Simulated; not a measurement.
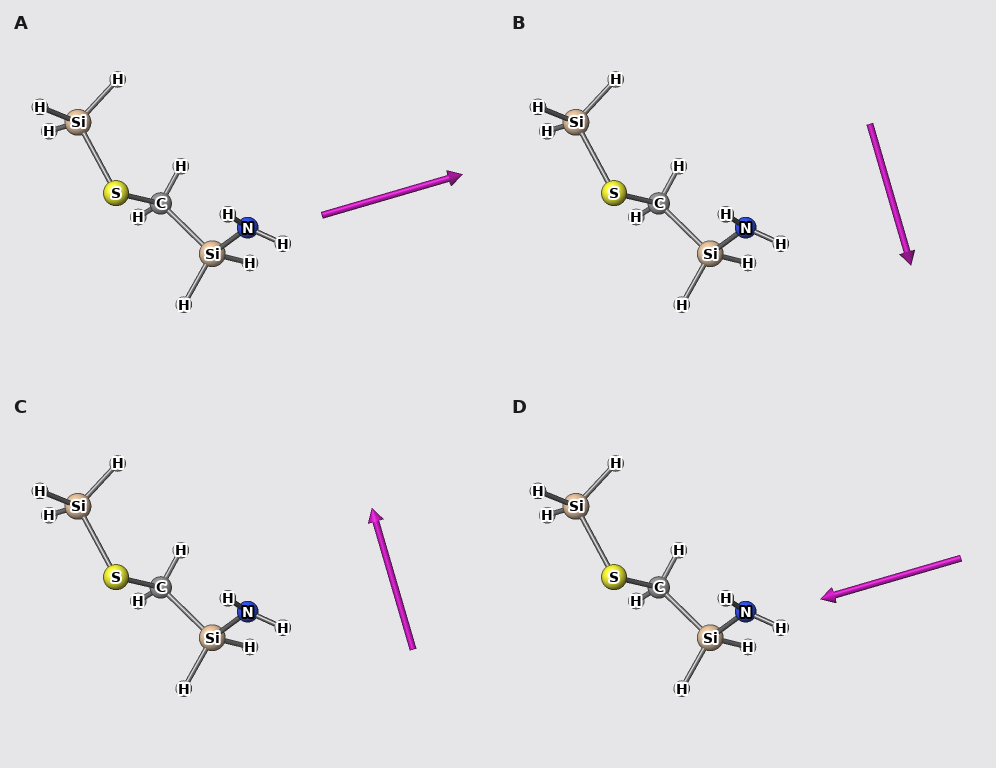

The same molecule four times, each with an arrow. The geometry was computed by an optimisation with PBE0-D4/def2-TZVP. No frequency run is at hand to confirm it as a minimum. Level of theory: RKS PBE0-D4/def2-TZVP.

**Which arrow points along the dipole moment, from the negative to the positive end?**

A. The dipole moment is 0.91 D.

Time and hardware: the PBE0-D4/def2-TZVP relaxation behind this (14 atoms in its input) took 23 s on one NVIDIA H100 GPU, with 2 threads of AMD EPYC 7R13. The host and GPU were shared with other jobs. The program was a development build.
